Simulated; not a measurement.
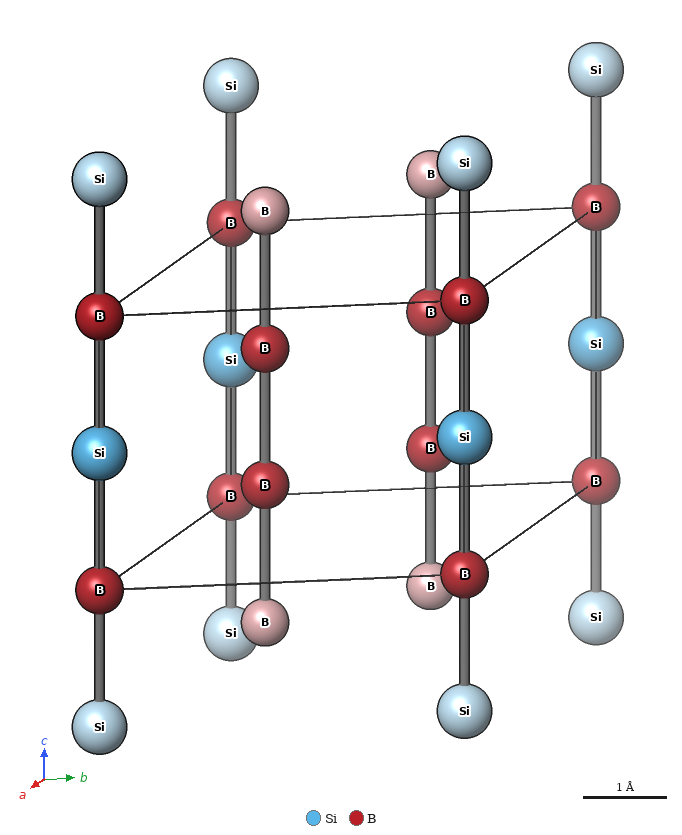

The figure gives a ball-and-stick picture of the atoms, viewed slightly off an axis. The outline marks the conventional unit cell. Periodic images bonded to atoms of the box are shown as well, in fainter colours. Cell: a = 4.46 Å, b = 4.46 Å, c = 3.43 Å, α = 90.00°, β = 90.00°, γ = 120.00°.

The structure was taken from a random cell made by a generator, so it need not be a real form of the compound. Earlier steps of the study may have refined or changed the cell and positions. An electronic-structure calculation with the program was run on it.

**Characterise what is shown.**

The stoichiometry is SiB$_{5}$. Space group P6/mmm (No. 191), lattice primitive hexagonal. Cell content: 1 Si, 5 B, that is 1 formula unit. About every Si there are two B in a linear arrangement at about 1.7 Å. B takes two kinds of site: 4h with two B in a linear arrangement at about 1.7 Å; 1a with two Si in a linear arrangement at about 1.7 Å. The bonds build SiB and B chains along [001].

Level of theory and settings: DFT PBE, scalar-relativistic, plane waves, PAW, 420 eV cutoff, a 12×12×12 k-point mesh, Gaussian smearing of 0.1 eV, no spin polarisation.

**What does the calculation say: metal or gapped?**

A metal: bands cross the Fermi level.

**What are the atomic charges by Bader's partition?**

Si +2.01 e; B -1.72 to -0.07 e.

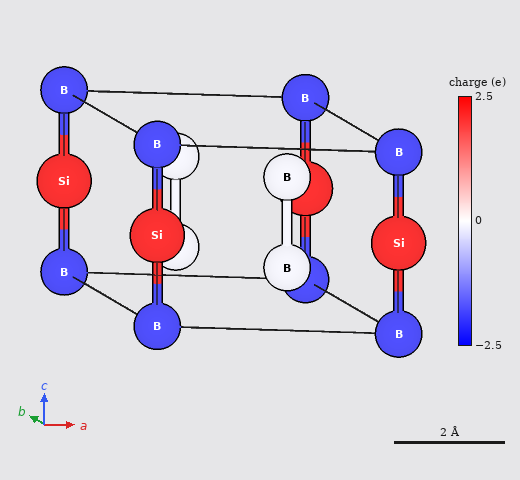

The atoms coloured by those charges. The run's cell of 6 atoms is drawn.

**Does the calculation find this structure at rest?**

Yes. All forces vanish to within 0.01 eV/Å. The pressure is 0.0 GPa, close to zero.
